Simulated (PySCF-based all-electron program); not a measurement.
```xyz
7
charge 0, multiplicity 1
Sc    0.0000    0.0000    0.0000
C     0.0000    0.0000    1.8105
Cl    2.0672    0.0000   -1.0083
Cl   -1.9968   -0.5350   -1.0083
H    -0.1256    1.0227    2.1957
H     0.9484   -0.4026    2.1957
H    -0.8229   -0.6201    2.1957
```

Geometry: a fixed input geometry, not necessarily a minimum.

What structure does this define?

It has 7 atoms: 1 carbon, 3 hydrogen, 2 chlorine and 1 scandium (CH3Cl2Sc). Coordination, clear cases only: 1 C tetrahedral.

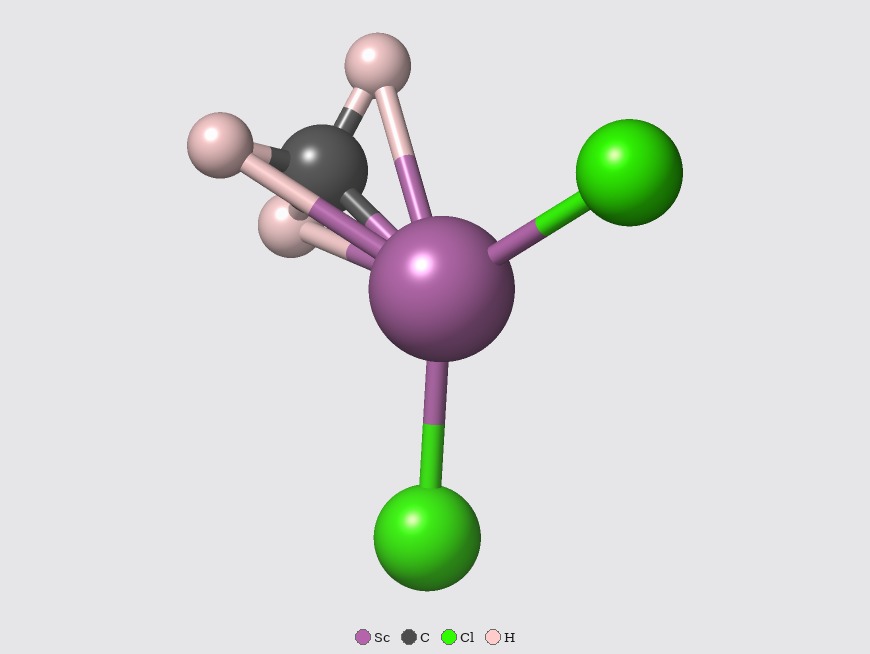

(Drawn from a calculation with PySCF-based all-electron program.)
